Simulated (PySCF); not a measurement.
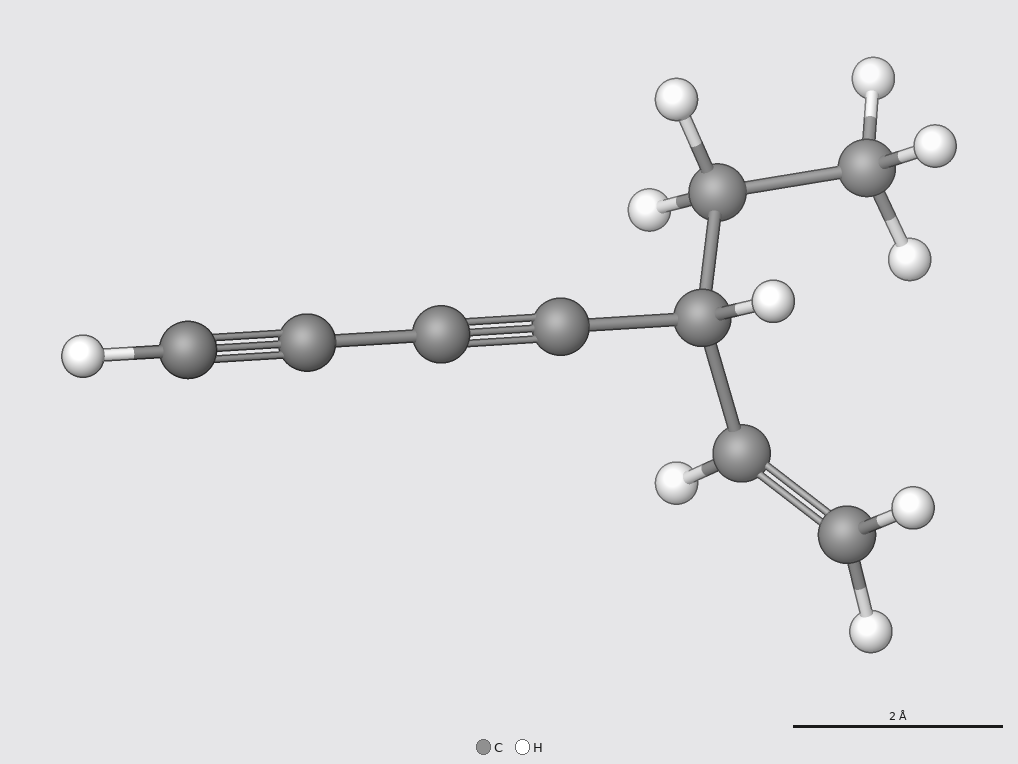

Ball-and-stick drawing of a structure.

Computed geometry: PBE0-D3(BJ)/def2-SVP optimisation. No frequency run is at hand to confirm it as a minimum.

**Which formula does it have?**

C9H10, 19 atoms: 9 carbon and 10 hydrogen.

**Name some functional groups or characteristic bonds that it holds.**

Among them: alkene, alkyne.

**Give a SMILES string for it.**

C#CC#C[C@@H](C=C)CC

More results for the same structure follow; atom numbers are the same in all pictures, views and colours differ.

### Shape

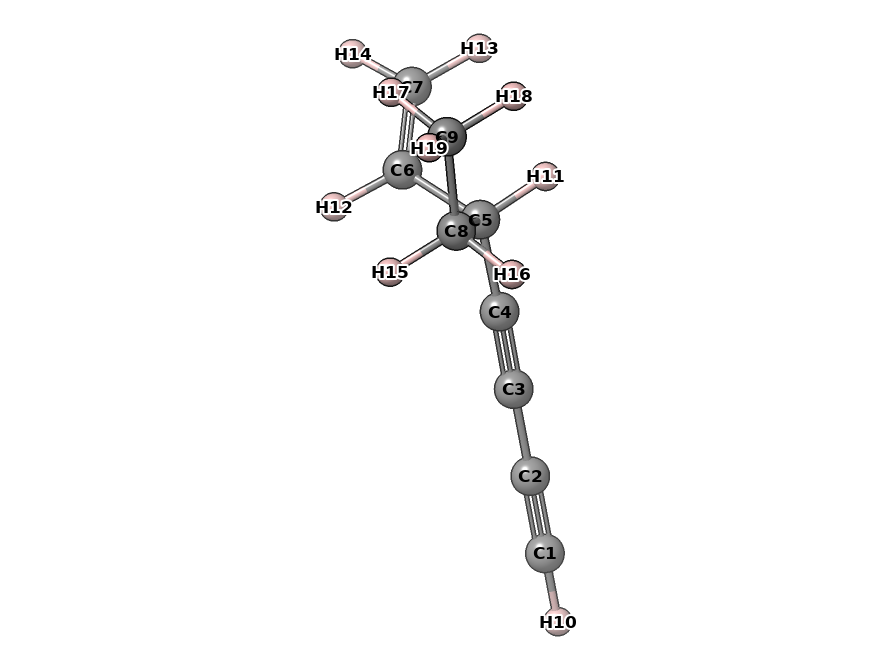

C5 lies behind C8. The molecule seen a little off the C8–C5 bond, C8 in front. Depth is shown by fading: the farther an atom, the more it takes the colour of the background. No frequency run is at hand to confirm it as a minimum.

**What is the torsion angle C9–C8–C5–C6? The sign is positive where the front bond must turn clockwise to cover the back bond.**

−64°, synclinal (gauche). The bonds about C8–C5 are staggered.

### Bond orders

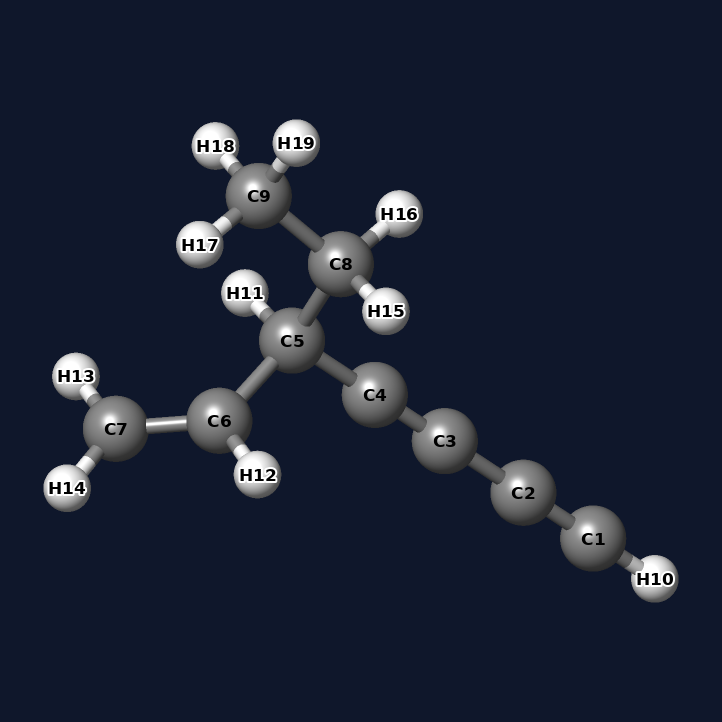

Every bond is drawn as one stick. No frequency run is at hand to confirm it as a minimum. Computed with PBE0/pcSseg-1 in dimethylsulfoxide (IEF-PCM) (PySCF 2.14.0).

**Which bond between heavy atoms has the highest Mayer bond order?**

C1–C2, 2.27, at a length of 1.217 Å.

List the Mayer bond orders of C1–C2, C2–C3, C3–C4, C4–C5, C5–C6, C5–C8, C6–C7, C8–C9 (bonds between heavy atoms, one of each equivalent set).

| bond | Mayer order | length (Å) |
| --- | --- | --- |
| C1–C2 | 2.27 | 1.217 |
| C2–C3 | 0.95 | 1.371 |
| C3–C4 | 2.17 | 1.219 |
| C4–C5 | 1.05 | 1.460 |
| C5–C6 | 0.99 | 1.509 |
| C5–C8 | 0.99 | 1.544 |
| C6–C7 | 1.97 | 1.332 |
| C8–C9 | 1.07 | 1.518 |

### NMR shielding

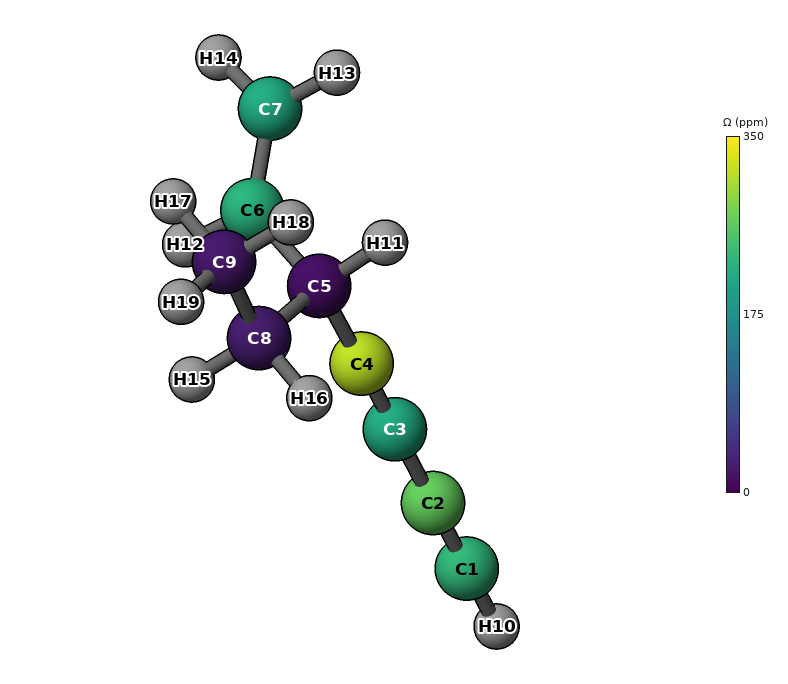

The C atoms are coloured by the span of their shielding tensor. No frequency run is at hand to confirm it as a minimum. Properties computed with GIAO PBE0/pcSseg-1 NMR shielding, non-relativistic, IEF-PCM methanol (PySCF 2.14.0). Principal shieldings σ11 ≤ σ22 ≤ σ33, span Ω = σ33 − σ11, skew κ = 3(σiso − σ22)/Ω.

**Which C atom has the most anisotropic shielding?**

C4, with a span of 313 ppm.

Give the shielding tensors of the C atoms.

```csv
atom,σ11,σ22,σ33,σiso,Ω,κ
C1,32.4,33.2,264.4,110.0,232.0,0.99
C2,24.0,24.2,291.5,113.2,267.4,1.00
C3,39.8,45.5,254.0,113.1,214.2,0.95
C4,−8.2,0.1,305.2,99.1,313.4,0.95
C5,134.9,147.1,150.7,144.2,15.8,−0.55
C6,−80.6,50.2,144.6,38.1,225.2,−0.16
C7,−58.7,72.5,155.9,56.6,214.6,−0.22
C8,140.7,151.4,169.8,154.0,29.1,0.26
C9,160.0,169.4,185.1,171.5,25.1,0.25
```

Shieldings and span in ppm.

### Excitation

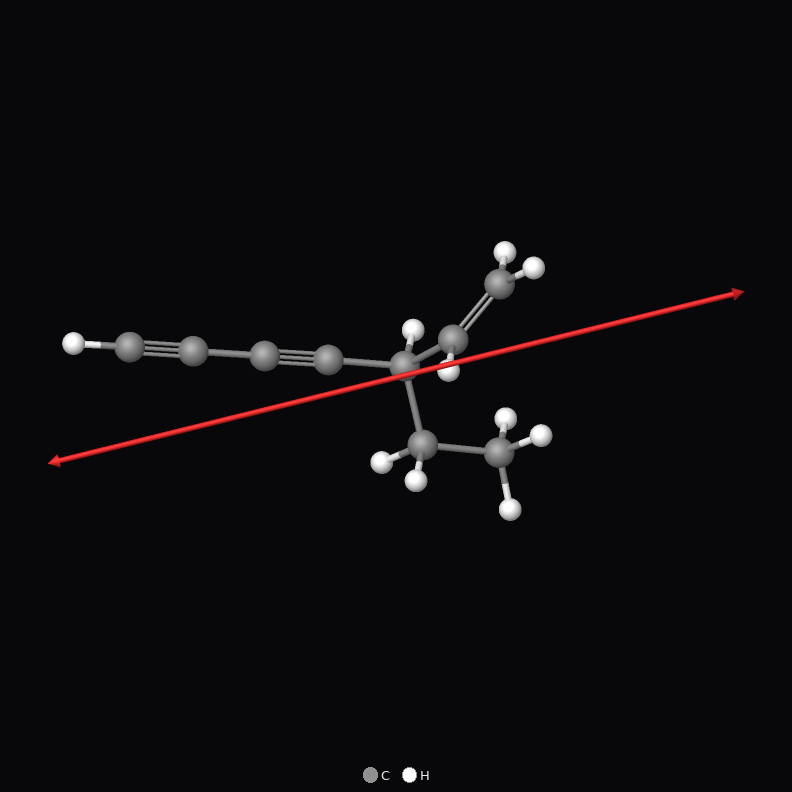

The double arrow shows the direction of the transition dipole to excited singlet state 4 (its length means nothing). No frequency run is at hand to confirm it as a minimum. Properties computed with TDDFT ωB97X-D/def2-SVPD, vertical, IEF-PCM methanol (non-equilibrium linear response), core orbitals frozen in the response (PySCF 2.14.0).

**Where does the transition lie, and how strong is it?**

6.80 eV (182 nm), oscillator strength 1.13, of mixed character, with the largest part HOMO−2 → LUMO (weight 0.36); transition dipole 6.64 D.

### Charges

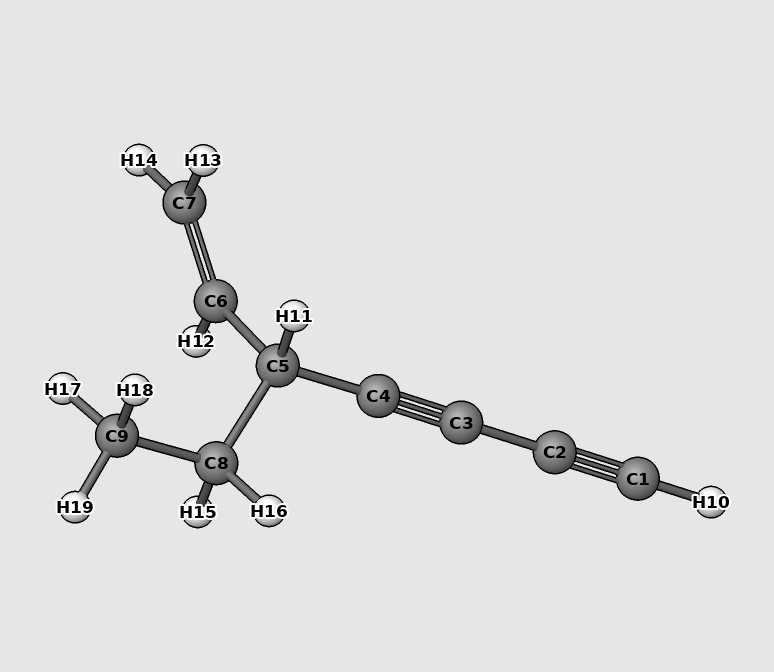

The questions are on IAO charges. No frequency run is at hand to confirm it as a minimum. Method: PBE0/pcSseg-1 in dimethylsulfoxide (IEF-PCM) (PySCF 2.14.0).

**Which atom carries the highest charge (most positive or least negative)?**

H10 (0.23 e).

**And the lowest?**

C9 (−0.41 e).

List the IAO charges.

| atom | value (e) |
| --- | --- |
| C1 | −0.21 |
| C2 | −0.05 |
| C3 | −0.10 |
| C4 | 0.01 |
| C5 | −0.12 |
| C6 | −0.13 |
| C7 | −0.32 |
| C8 | −0.24 |
| C9 | −0.41 |
| H10 | 0.23 |
| H11 | 0.17 |
| H12 | 0.15 |
| H13 | 0.15 |
| H14 | 0.16 |
| H15 | 0.14 |
| H16 | 0.14 |
| H17 | 0.14 |
| H18 | 0.14 |
| H19 | 0.15 |

Wall times with 19 atoms in the input: PBE0/pcSseg-1 NMR shielding (2 runs), 34 to 35 s each; TDDFT wB97X-D/def2-SVPD, 72 s; PBE0-D3(BJ)/def2-SVP geometry optimisation, 2 min. They ran on one thread of Arm Neoverse V1. This isn't a like-for-like benchmark. The hosts were shared with other jobs.
